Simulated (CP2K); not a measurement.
# C2H2O (oxirene): PBE0/TZV2P-MOLOPT-PBE0-GTH (core potential)

Aim: the vertical ionisation energy of C2H2O (oxirene) at PBE0/TZV2P-MOLOPT-PBE0-GTH (core potential), from 2 runs. 

Program for the calculation: CP2K 2026.2.

1 further run of the same task is left out (set aside as unsound or not needed).

**1. The molecule**

C2H2O: 5 atoms, total charge 0, spin state singlet. As SMILES, `C1=CO1`. The shape is that of a PBE0-D4/def2-TZVP optimisation.

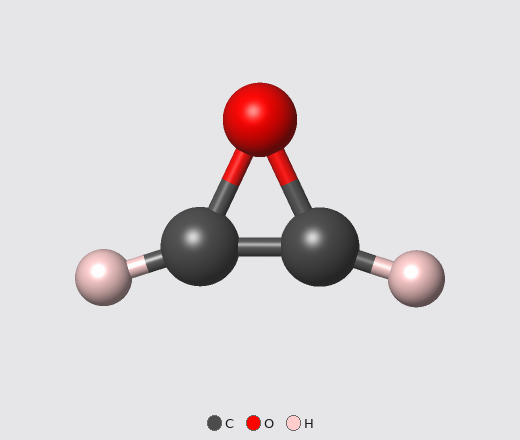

Viewed from a chosen angle; carbon dark grey, oxygen red, hydrogen pink.

**2. The energy at PBE0/TZV2P-MOLOPT-PBE0-GTH (core potential)**

Contents of qs.inp:

```
&global
  project qs
  run_type ENERGY
  print_level MEDIUM
&end global

&force_eval
  method QUICKSTEP
  &dft
    basis_set_file_name BASIS_MOLOPT_UZH
    basis_set_file_name BASIS_ADMM_UZH
    potential_file_name POTENTIAL_UZH
    charge 0
    multiplicity 1
    &qs
      method GPW
      eps_default 1.0E-10
    &end qs
    &mgrid
      cutoff 400
      rel_cutoff 50
      ngrids 4
    &end mgrid
    &poisson
      periodic NONE
      poisson_solver MULTIPOLE
    &end poisson
    &scf
      scf_guess ATOMIC
      eps_scf 1.0E-06
      max_scf 50
      &ot ON
        minimizer DIIS
        preconditioner FULL_SINGLE_INVERSE
      &end ot
      &outer_scf
        eps_scf 1.0E-06
        max_scf 10
      &end outer_scf
    &end scf
    &xc
      &xc_functional
        &pbe
          scale_x 0.75
          scale_c 1.0
        &end pbe
      &end xc_functional
      &hf
        fraction 0.25
        &screening
          eps_schwarz 1.0E-09
          screen_on_initial_p F
        &end screening
        &interaction_potential
          potential_type COULOMB
        &end interaction_potential
        &memory
          max_memory 1050
        &end memory
      &end hf
    &end xc
    &auxiliary_density_matrix_method
      admm_type ADMMS
      exch_correction_func PBEX
    &end auxiliary_density_matrix_method
    &print
      &moments
        periodic F
        reference COM
        max_moment 1
      &end moments
      &mo_cubes
        nlumo 5
        nhomo -1
        write_cube F
      &end mo_cubes
      &hirshfeld OFF
      &end hirshfeld
    &end print
  &end dft
  &subsys
    &cell
      abc [angstrom] 9.6 9.2 8.2
      periodic NONE
    &end cell
    &coord
      C      4.404595     4.349440     3.978670
      C      5.415905     4.943270     4.438620
      O      5.356595     3.490940     4.719370
      H      3.476255     4.154370     3.480630
      H      6.123745     5.709060     4.684500
    &end coord
    &kind C
      basis_set ORB TZV2P-MOLOPT-PBE0-GTH-q4
      basis_set AUX_FIT admm-tzp-q4
      potential GTH-PBE0-q4
    &end kind
    &kind O
      basis_set ORB TZV2P-MOLOPT-PBE0-GTH-q6
      basis_set AUX_FIT admm-tzp-q6
      potential GTH-PBE0-q6
    &end kind
    &kind H
      basis_set ORB TZV2P-MOLOPT-PBE0-GTH-q1
      basis_set AUX_FIT admm-tzp-q1
      potential GTH-PBE0-q1
    &end kind
  &end subsys
&end force_eval
```

The run is started by

```sh
$ OMP_NUM_THREADS=1 cp2k.psmp -i qs.inp -o qs.out
```

The log of the run:

```text
CP2K| version string:                                       CP2K version 2026.2
[...]
 GLOBAL| Method name                                                        CP2K
[...]
 GLOBAL| Run type                                                         ENERGY
[...]
 DFT| Spin restricted Kohn-Sham (RKS) calculation                            RKS
 DFT| Multiplicity                                                             1
[...]
 DFT| Charge                                                                   0
[...]
 FUNCTIONAL| PBE:
 QS| Method:                                                                 GPW
[...]
 QS| Density cutoff [a.u.]:                                                200.0
[...]
 QS| Relative density cutoff [a.u.]:                                        25.0
[...]
                             - Atoms:                                          5
[...]
                             - Spherical basis functions:                    115
[...]
 Number of electrons:                                                         16
[...]
     1 OT DIIS     0.80E-01    2.0     0.15891246       -26.3678184847 -2.64E+01
[...]
    41 OT DIIS     0.80E-01    1.4     0.00000089       -28.4045636697 -1.96E-10
  *** SCF run converged in    41 steps ***
[...]
  Overlap energy of the core charge distribution:               0.00000618062499
  Self energy of the core charge distribution:                -70.51552769010640
  Core Hamiltonian energy:                                     20.87821060783865
  Hartree energy:                                              28.79503100938469
  Exchange-correlation energy:                                 -5.83267849723190
  Hartree-Fock Exchange energy:                                -1.72960528022674
  Total energy:                                               -28.40456366971671
[...]
                     Mulliken Population Analysis
 #  Atom  Element  Kind  Atomic population                           Net charge
       1     C        1          3.922795                              0.077205
       2     C        1          3.922933                              0.077067
       3     O        2          6.350486                             -0.350486
       4     H        3          0.901957                              0.098043
       5     H        3          0.901830                              0.098170
 # Total charge                             16.000000                  0.000000
[...]
  Dipole moment [Debye]
    X= -0.7809749E+00 Y=  0.2029387E+01 Z= -0.9011541E+00  Total=      2.3538080
[...]
 HOMO - LUMO gap [eV] :    5.416521
 ENERGY| Total FORCE_EVAL ( QS ) energy [hartree]            -28.404563669716708
[...]
```

Run time: 59 s. Hardware: 1 thread of Arm Neoverse V2, shared host; peak memory 0.73 GiB.

**3. The doublet cation**

Contents of gas.inp:

```
&FORCE_EVAL
   METHOD QS
   &DFT
      BASIS_SET_FILE_NAME BASIS_MOLOPT_UZH
      BASIS_SET_FILE_NAME BASIS_ADMM_UZH
      POTENTIAL_FILE_NAME POTENTIAL_UZH
      CHARGE 1
      MULTIPLICITY 2
      UKS T
      &QS
         METHOD GPW
         EPS_DEFAULT 1.0E-10
      &END
      &MGRID
         CUTOFF 400
         REL_CUTOFF 50
         NGRIDS 4
      &END
      &POISSON
         PERIODIC NONE
         POISSON_SOLVER MULTIPOLE
      &END
      &SCF
         SCF_GUESS ATOMIC
         EPS_SCF 1.0E-06
         MAX_SCF 40
         &OT ON
            MINIMIZER DIIS
            PRECONDITIONER FULL_SINGLE_INVERSE
         &END
         &OUTER_SCF
            EPS_SCF 1.0E-06
            MAX_SCF 5
         &END
      &END
      &XC
         &XC_FUNCTIONAL
            &PBE
               SCALE_X 0.75
               SCALE_C 1.0
            &END
         &END
         &HF
            FRACTION 0.25
            &SCREENING
               EPS_SCHWARZ 1.0E-09
               SCREEN_ON_INITIAL_P F
            &END
            &INTERACTION_POTENTIAL
               POTENTIAL_TYPE COULOMB
            &END
            &MEMORY
               MAX_MEMORY 1050
            &END
         &END
      &END
      &AUXILIARY_DENSITY_MATRIX_METHOD
         ADMM_TYPE ADMMS
         EXCH_CORRECTION_FUNC PBEX
      &END
      &PRINT
         &MOMENTS
            PERIODIC F
            REFERENCE COM
            MAX_MOMENT 1
         &END
         &MO_CUBES
            NLUMO 3
            NHOMO -1
            WRITE_CUBE F
         &END
         &HIRSHFELD OFF
         &END
      &END
   &END
   &SUBSYS
      &CELL
         ABC [angstrom] 9.6 9.2 8.2
         PERIODIC NONE
      &END
      &COORD
         C      4.404595     4.349440     3.978670
         C      5.415905     4.943270     4.438620
         O      5.356595     3.490940     4.719370
         H      3.476255     4.154370     3.480630
         H      6.123745     5.709060     4.684500
      &END
      &KIND C
         BASIS_SET ORB TZV2P-MOLOPT-PBE0-GTH-q4
         BASIS_SET AUX_FIT admm-tzp-q4
         POTENTIAL GTH-PBE0-q4
      &END
      &KIND O
         BASIS_SET ORB TZV2P-MOLOPT-PBE0-GTH-q6
         BASIS_SET AUX_FIT admm-tzp-q6
         POTENTIAL GTH-PBE0-q6
      &END
      &KIND H
         BASIS_SET ORB TZV2P-MOLOPT-PBE0-GTH-q1
         BASIS_SET AUX_FIT admm-tzp-q1
         POTENTIAL GTH-PBE0-q1
      &END
   &END
&END

&GLOBAL
   PROJECT_NAME gas
   RUN_TYPE ENERGY
   PRINT_LEVEL MEDIUM
&END
```

The run is started by

```sh
$ OMP_NUM_THREADS=1 cp2k.psmp -i gas.inp -o gas.out
```

The log of the run:

```text
CP2K| version string:                                       CP2K version 2026.2
[...]
 GLOBAL| Method name                                                        CP2K
[...]
 GLOBAL| Run type                                                         ENERGY
[...]
 DFT| Spin unrestricted (spin-polarized) Kohn-Sham calculation               UKS
 DFT| Multiplicity                                                             2
[...]
 DFT| Charge                                                                   1
[...]
 FUNCTIONAL| PBE:
 QS| Method:                                                                 GPW
[...]
 QS| Density cutoff [a.u.]:                                                200.0
[...]
 QS| Relative density cutoff [a.u.]:                                        25.0
[...]
                             - Atoms:                                          5
[...]
                             - Spherical basis functions:                    115
[...]
 Number of electrons:                                                          8
[...]
     1 OT DIIS     0.80E-01    4.2     0.08709431       -25.8378562239 -2.58E+01
[...]
     5 OT DIIS     0.80E-01    3.5     0.00000086       -28.0911845878 -1.41E-09
  *** SCF run converged in     5 steps ***
[...]
  Overlap energy of the core charge distribution:               0.00000618062499
  Self energy of the core charge distribution:                -70.51552769010640
  Core Hamiltonian energy:                                     20.34741979888358
  Hartree energy:                                              29.28642409255488
  Exchange-correlation energy:                                 -5.55965949041024
  Hartree-Fock Exchange energy:                                -1.64984747933666
  Total energy:                                               -28.09118458778985
[...]
                     Mulliken Population Analysis
 #  Atom  Element  Kind  Atomic population (alpha,beta) Net charge  Spin moment
       1     C        1         1.958634     1.755520     0.285847     0.203114
       2     C        1         1.958355     1.755967     0.285678     0.202387
       3     O        2         3.279654     2.671037     0.049309     0.608617
       4     H        3         0.401695     0.408765     0.189540    -0.007069
       5     H        3         0.401662     0.408712     0.189626    -0.007050
 # Total charge and spin        8.000000     7.000000     1.000000     1.000000
[...]
  Dipole moment [Debye]
    X= -0.9204856E+00 Y=  0.2385528E+01 Z= -0.1056204E+01  Total=      2.7665150
[...]
 HOMO - LUMO gap [eV] :    8.104030
 ENERGY| Total FORCE_EVAL ( QS ) energy [hartree]            -28.091184587789854
[...]
```

Wall time 2.7 min (1 thread of Arm Neoverse V2, shared host); peak memory 0.97 GiB.

**4. Outcome**

At PBE0/TZV2P-MOLOPT-PBE0-GTH (core potential):

| quantity | value |
| --- | --- |
| singlet C2H2O: total energy | -28.40456 Eh |
| singlet C2H2O: dipole moment | 2.35 D |
| singlet C2H2O: HOMO energy | -5.79 eV |
| singlet C2H2O: LUMO energy | -0.37 eV |
| singlet C2H2O: HOMO–LUMO gap | 5.42 eV |
| doublet cation: total energy | -28.09118 Eh |
| doublet cation: HOMO energy (highest over α and β) | -15.99 eV |
| doublet cation: LUMO energy (lowest over α and β) | -11.27 eV |
| doublet cation: ⟨S²⟩ | 0.755 |
| vertical ionisation energy (to the doublet cation) | 8.527 eV |

In words: The vertical ionisation energy comes to 8.53 eV (197 kcal/mol). The negative HOMO energy of the first species, 5.79 eV, lies 2.74 eV below that difference.
